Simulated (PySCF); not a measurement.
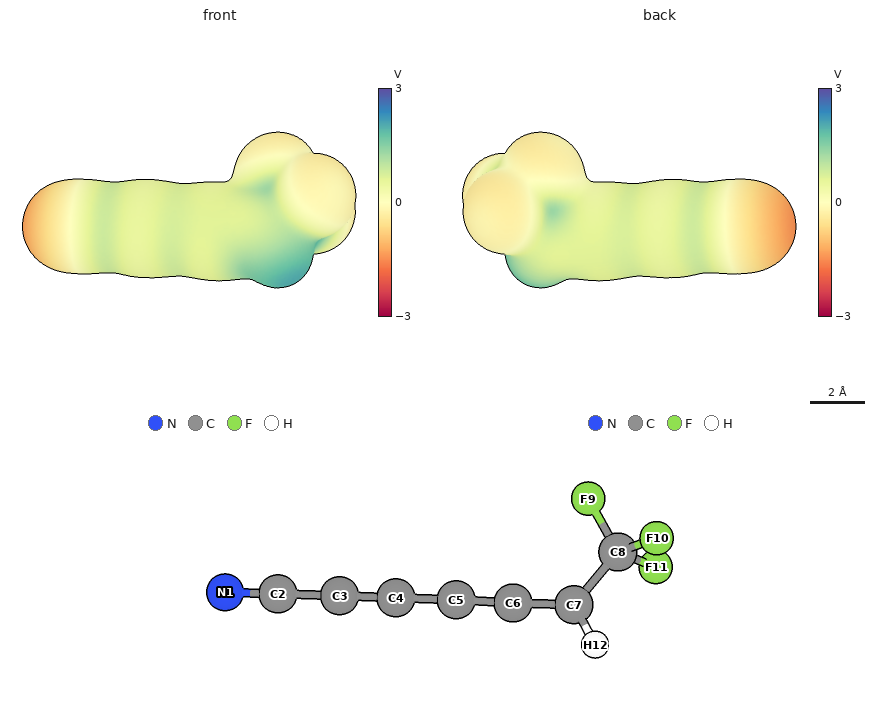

C₇HF₃N (doublet). The electrostatic potential painted on the density surface at 0.002 e/bohr³, seen from the front and from behind; the colour scale runs from red (negative) to blue (positive). The bare structure is drawn below in the same view.

Geometry: GFN2-xTB.

Method: UKS B3LYP, pcH-1 on C F H N, non-relativistic, mean-field spin-orbit, GIAO in PySCF.

```xyz
12

N    -5.6567    1.1186    0.1618
C    -4.5439    0.8122    0.1376
C    -3.2475    0.4533    0.1077
C    -2.0630    0.1170    0.0809
C    -0.7946   -0.2369    0.0503
C     0.3949   -0.5977    0.0149
C     1.6780   -0.9481   -0.0190
C     2.7723    0.0651   -0.1095
F     2.3710    1.3075    0.1792
F     3.7851   -0.2258    0.7232
F     3.3103    0.1131   -1.3458
H     1.9952   -1.9790   -0.0072
```

> Where is the surface potential most negative and most positive?

The most negative region (about −1.4 V) lies over N1, the most positive (about +2.0 V) over H12. N1 is a likely acceptor of a hydrogen bond.

The PySCF run behind this (12 atoms in its input) took 1.7 min (wall time) on one thread of Arm Neoverse V1, with a peak memory of 0.96 GiB. The host was shared, so the time is rough.
